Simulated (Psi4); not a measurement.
# CH5O+ (SMILES C[OH2+]): r2SCAN/def2-TZVP

What is the energy change on altering one bond length of CH5O+ at r2SCAN/def2-TZVP? 

The results are computed with Psi4 1.11.

1 further run of the same task is left out (set aside as unsound or not needed).

## (1) Starting point

CH5O+: 7 atoms, total charge +1, spin state singlet. As SMILES, `C[OH2+]`. The coordinates come from a PBE0-D4/def2-TZVP relaxation.

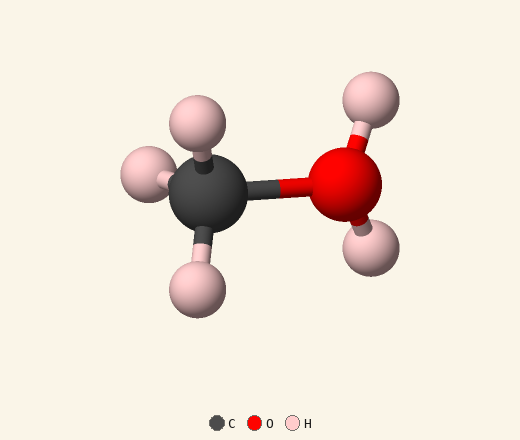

Viewed from a chosen angle; carbon dark grey, oxygen red, hydrogen pink.

## (2) Energy and forces at r2SCAN/def2-TZVP

input.inp

```
memory 1.6 GB

molecule system {
  1 1
  C     -0.310200    -0.443600    -0.333100
  O      0.309300     0.508700     0.643200
  H     -0.013400    -1.429700     0.011600
  H     -1.380700    -0.292600    -0.230000
  H      0.059900    -0.210100    -1.328200
  H      0.058900     1.440400     0.510200
  H      1.276200     0.426900     0.726300
  symmetry c1
}

set basis def2-TZVP
set puream true
set e_convergence 1e-09
set d_convergence 1e-08
set scf_type pk
set dft_radial_points 99
set dft_spherical_points 590

energy_value, wavefunction = gradient('r2scan', return_wfn=True)
oeprop(wavefunction, 'DIPOLE', 'MAYER_INDICES', 'LOWDIN_CHARGES')
```

Started as:

```bash
$ psi4 input.inp input.out -n 1
```

input.out:

```text
[...]
  Running in c1 symmetry.
[...]
  Nuclear repulsion =   46.000043756517087
[...]
  Multiplicity = 1
[...]
  Nalpha       = 9
  Nbeta        = 9
[...]
    Number of basis functions: 92
[...]
   @RKS iter   1:  -115.85457732275439    3.10432e-02   6.46930e-03 ADIIS/DIIS
[...]
   @RKS iter  10:  -116.00124459625529   -1.57740e-12   4.16133e-09 DIIS
[...]
    Orbital Energies [Eh]
    ---------------------
    Doubly Occupied:
       1A    -19.340115     2A    -10.338645     3A     -1.363695
       4A     -0.946636     5A     -0.865236     6A     -0.751718
       7A     -0.693408     8A     -0.623293     9A     -0.587824
[...]
  @RKS Final Energy:  -116.00124459625529
   => Energetics <=
    Nuclear Repulsion Energy =             46.0000437565170870
    One-Electron Energy =                -242.8643621459141286
    Two-Electron Energy =                  96.4017587764509472
    DFT Exchange-Correlation Energy =     -15.5386849833091780
    Empirical Dispersion Energy =           0.0000000000000000
    VV10 Nonlocal Energy =                  0.0000000000000000
    Total Energy =                       -116.0012445962552903
[...]
  -Total Gradient:
     Atom            X                  Y                   Z
    ------   -----------------  -----------------  -----------------
       1        0.002807426128     0.004329917803     0.004651791734
       2       -0.000615832837    -0.001752589647    -0.004895026167
       3       -0.000089911944    -0.000517986382    -0.000125436393
       4       -0.000491700051    -0.000210604882    -0.000184496011
       5       -0.000003063419    -0.000048922482    -0.000196835496
       6        0.000473559206    -0.002006306905     0.000611974502
       7       -0.002120078099     0.000161656416     0.000150699969
[...]
 Multipole Moments:
 ------------------------------------------------------------------------------------
     Multipole            Electronic (a.u.)      Nuclear  (a.u.)        Total (a.u.)
 ------------------------------------------------------------------------------------
 L = 1.  Multiply by 2.5417464519 to convert [e a0] to [Debye]
 Dipole X            :          0.6588027           -0.1717733            0.4870294
 Dipole Y            :          1.0156763           -0.4488828            0.5667935
 Dipole Z            :          1.0518384           -1.1367621           -0.0849237
 Magnitude           :                                                    0.7521067
[...]
```

It took 24 s on 1 thread of AMD EPYC 9R45 (Zen 5), shared host; peak memory 0.86 GiB.

## (3) The distorted shape: a single-point energy at r2SCAN/def2-TZVP

ch5o.xyz

```xyz
7
CH5O
C     -0.793691    -0.402697    -0.374654
O     -0.174191     0.549603     0.601646
H     -0.496891    -1.388797    -0.029954
H     -1.864191    -0.251697    -0.271554
H     -0.423591    -0.169197    -1.369754
H     -0.424591     1.481303     0.468646
H      1.276200     0.426900     0.726300
```

ch5o.py

```python
import psi4

psi4.set_memory(1600000000)
psi4.set_num_threads(1)
psi4.set_output_file('output.dat', False)

with open('ch5o.xyz') as f:
    atoms = ''.join(f.readlines()[2:])
molecule = psi4.geometry('1 1\n' + atoms + 'symmetry c1\nno_reorient\nno_com')

psi4.set_options({
    'puream': True,
    'e_convergence': 1e-09,
    'd_convergence': 1e-08,
    'scf_type': 'pk',
    'dft_radial_points': 99,
    'dft_spherical_points': 590,
})

result, w = psi4.energy('r2scan/def2-TZVP', return_wfn=True)
psi4.oeprop(w, 'LOWDIN_CHARGES', 'WIBERG_LOWDIN_INDICES', 'MAYER_INDICES')
print(f'r2scan/def2-TZVP energy: {result:.10f} Eh')
```

Started as:

```bash
$ python ch5o.py
```

output.dat:

```text
[...]
  Running in c1 symmetry.
[...]
  Nuclear repulsion =   44.174417254485078
[...]
  Multiplicity = 1
[...]
  Nalpha       = 9
  Nbeta        = 9
[...]
    Number of basis functions: 92
[...]
   @RKS iter   1:  -115.72732687141217   -1.51127e-02   6.94251e-03 DIIS/ADIIS
[...]
   @RKS iter  11:  -115.92258596910813   -2.38742e-12   4.95933e-09 DIIS
[...]
    Orbital Energies [Eh]
    ---------------------
    Doubly Occupied:
       1A    -19.324465     2A    -10.325214     3A     -1.298631
       4A     -0.919148     5A     -0.776775     6A     -0.712118
       7A     -0.667932     8A     -0.604747     9A     -0.563633
[...]
  @RKS Final Energy:  -115.92258596910813
   => Energetics <=
    Nuclear Repulsion Energy =             44.1744172544850784
    One-Electron Energy =                -239.7786460185582200
    Two-Electron Energy =                  95.0830088373920717
    DFT Exchange-Correlation Energy =     -15.4013660424270693
    Empirical Dispersion Energy =           0.0000000000000000
    VV10 Nonlocal Energy =                  0.0000000000000000
    Total Energy =                       -115.9225859691081268
[...]
 Multipole Moments:
 ------------------------------------------------------------------------------------
     Multipole            Electronic (a.u.)      Nuclear  (a.u.)        Total (a.u.)
 ------------------------------------------------------------------------------------
 L = 1.  Multiply by 2.5417464519 to convert [e a0] to [Debye]
 Dipole X            :         15.4102593          -15.2854995            0.1247597
 Dipole Y            :         -3.1642691            3.9290316            0.7647625
 Dipole Z            :         -3.6955388            3.9475018            0.2519630
 Magnitude           :                                                    0.8148079
[...]
```

The script printed:

```text
r2scan/def2-TZVP energy: -115.9225859691 Eh
```

Run time: 22 s. Hardware: 1 thread of AMD EPYC 9R45 (Zen 5), shared host; peak memory 0.96 GiB.

## (4) Summary of results

Level: r2SCAN/def2-TZVP.

| quantity | value |
| --- | --- |
| first shape: total energy | -116.00124 Eh |
| first shape: HOMO energy | -16.00 eV |
| first shape: LUMO energy | -6.60 eV |
| first shape: HOMO–LUMO gap | 9.40 eV |
| first shape: largest force on an atom | 0.357 eV/Å |
| distorted shape: total energy | -115.92259 Eh |
| distorted shape: HOMO energy | -15.34 eV |
| distorted shape: LUMO energy | -10.46 eV |
| distorted shape: HOMO–LUMO gap | 4.88 eV |
| energy change with the O2–H7 bond stretched from 0.974 to 1.461 Å | 2.140 eV |

In words: With the O2–H7 bond stretched from 0.974 to 1.461 Å the energy rises by 2.14 eV (207 kJ/mol). The first shape isn't relaxed at this level, so the change isn't measured from a minimum. The largest force (first shape) is 0.36 eV/Å: the shape isn't a stationary point for this species at this level.
